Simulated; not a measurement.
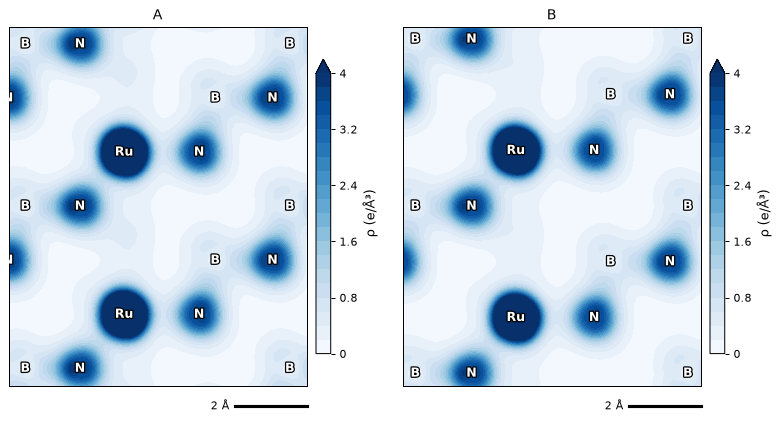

B2RuN3. The valence pseudo-density of two cells that differ in size, on the (110) plane of each (indices in the axes of the calculation cell), at one length scale and on one colour scale; one has 7.3 and the other 8.0 Å³ an atom.

Space group P3m1; a generated structure, not necessarily the stable one; computed without spin polarisation.

Theory: DFT PBE, scalar-relativistic, plane waves, PAW.

In a PAW calculation such maps are meaningful between the atoms, not at the nuclei.

The larger cell:

```
CELL_PARAMETERS angstrom
2.69737 0.00000 0.00000
-1.34868 2.33599 0.00000
0.00000 0.00000 7.62382
ATOMIC_POSITIONS crystal
B 0.66667 0.33333 0.61287
B 0.33333 0.66667 0.32983
Ru 0.00000 0.00000 0.98158
N 0.66667 0.33333 0.81926
N 0.33333 0.66667 0.54731
N 0.00000 0.00000 0.26914
```

The smaller cell: a = 2.619 Å, b = 2.619 Å, c = 7.398 Å, α = 90.00°, β = 90.00°, γ = 120.00°.

Which is the denser cell? Describe the effect of the change.

Answer. Panel A is the smaller cell, by 8 % in volume. From the larger cell to the smaller, the shortest B–N contact goes from 1.57 to 1.53 Å, and the density at its midpoint from 1.4 to 1.5 e/Å³; Ru–N goes from 1.99 to 1.95 Å, and the density at its midpoint from 0.98 to 1.1 e/Å³; the pressure goes from −17 to 11 GPa.

Timing: of two timed runs behind this (PBE fixed-volume relaxation; inputs of 6 atoms), the shorter needed 40 s of wall time and the longer 42 s, on one thread of Arm Neoverse V2. Launch command: `dft run input.yaml --threads 1 --pin off --max-ram 2560MiB --backend cpu --events-out ev --progress --plain --runs-dir out`. The hosts were shared, and the program was a development build.
